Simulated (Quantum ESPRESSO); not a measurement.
# Band gap under strain: Hf₂CO₂ MXene monolayer

Runs of a Hf₂CO₂ MXene monolayer, by vdW-DF-cx in Quantum ESPRESSO; each point is a run of its own. Spin–orbit coupling is left out.

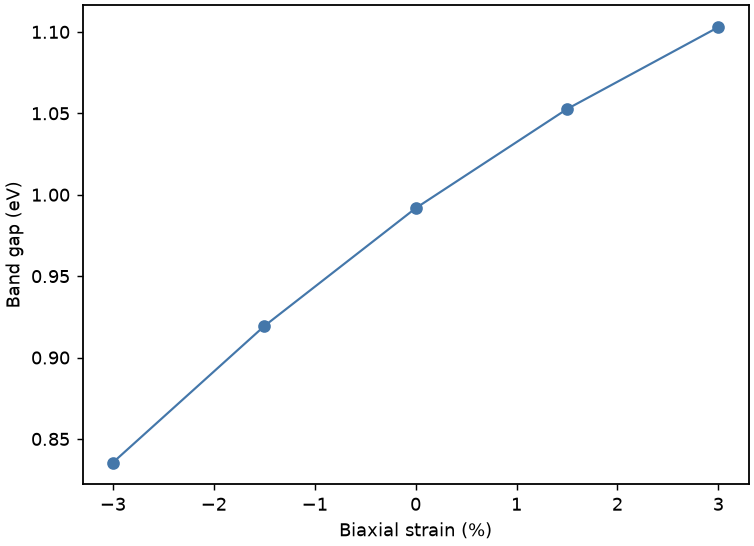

The gap is 0.99 eV in the starting cell, from which the strain counts, 0.84 eV at −3 % and 1.10 eV at +3 %. Among these cells the one at −1.5 % has the lowest energy, so the starting cell isn't quite the equilibrium of this functional. The gaps are taken between the mesh's k-points, so a finer mesh can make them a little smaller.

Values given without a source come from calculations.

Cost of the run (Quantum ESPRESSO, whole script of 5 runs, vdW-DF-cx, Hf2CO2, k-mesh 12×12×1, cutoff 40 Ry): 10 min of wall time on 2 MPI ranks of Arm Neoverse V2, shared host.

[This study's Quantum ESPRESSO runs used version 7.5.]
